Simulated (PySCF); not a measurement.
```xyz
14
charge 0, multiplicity 1
Al    0.7179    1.8955   -1.0485
Cl    2.2378    2.9494   -1.9981
Cl   -1.2392    2.6265   -1.1135
O     1.1098    0.4687   -0.2569
C     0.4300   -0.6062    0.3476
C    -0.3859   -1.3546   -0.6929
C    -0.4161   -0.1219    1.5133
H     1.2093   -1.2844    0.7399
H    -1.1849   -0.7063   -1.0906
H    -0.8594   -2.2505   -0.2637
H     0.2565   -1.6713   -1.5279
H     0.2030    0.4447    2.2249
H    -1.2274    0.5340    1.1581
H    -0.8708   -0.9672    2.0515
```

Work out the structure from the coordinates.

It has 14 atoms: 3 carbon, 7 hydrogen, 1 aluminium, 2 chlorine and 1 oxygen (C3H7AlCl2O). SMILES: `CC(C)[O][Al]([Cl])[Cl]`. Coordination: 1 Al trigonal planar; 1 O bent; 3 C tetrahedral.

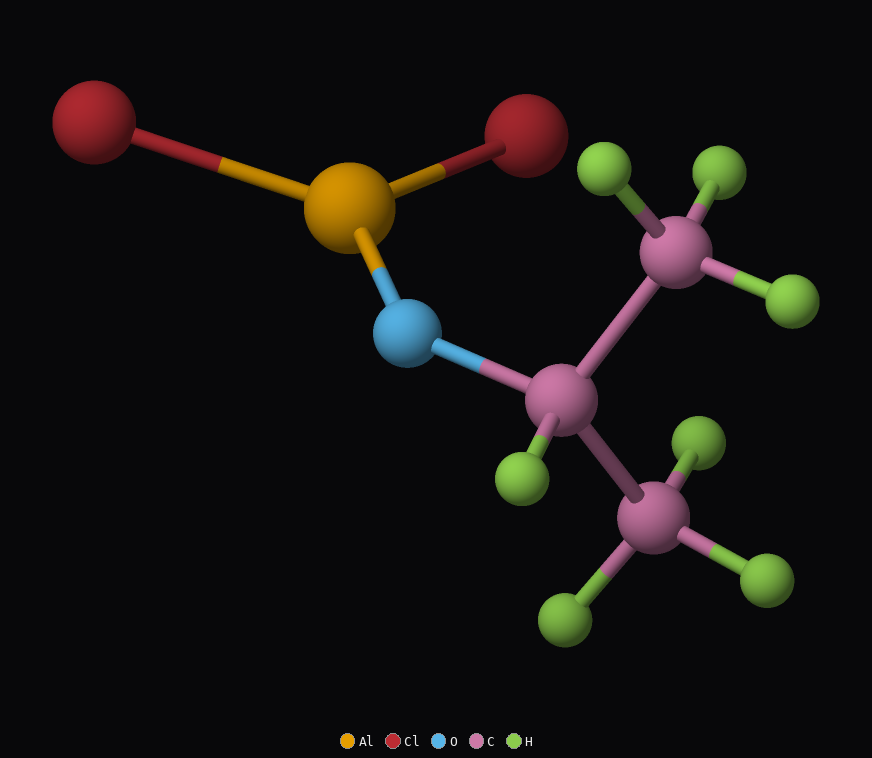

Figure made from data computed with PySCF.

Cost: the B3LYP/pcJ-1 indirect spin-spin coupling run behind this (14 atoms in its input) needed 89 s of wall time on one thread of Arm Neoverse N1, with a peak memory of 1.1 GiB. The host was shared, so the time is rough.
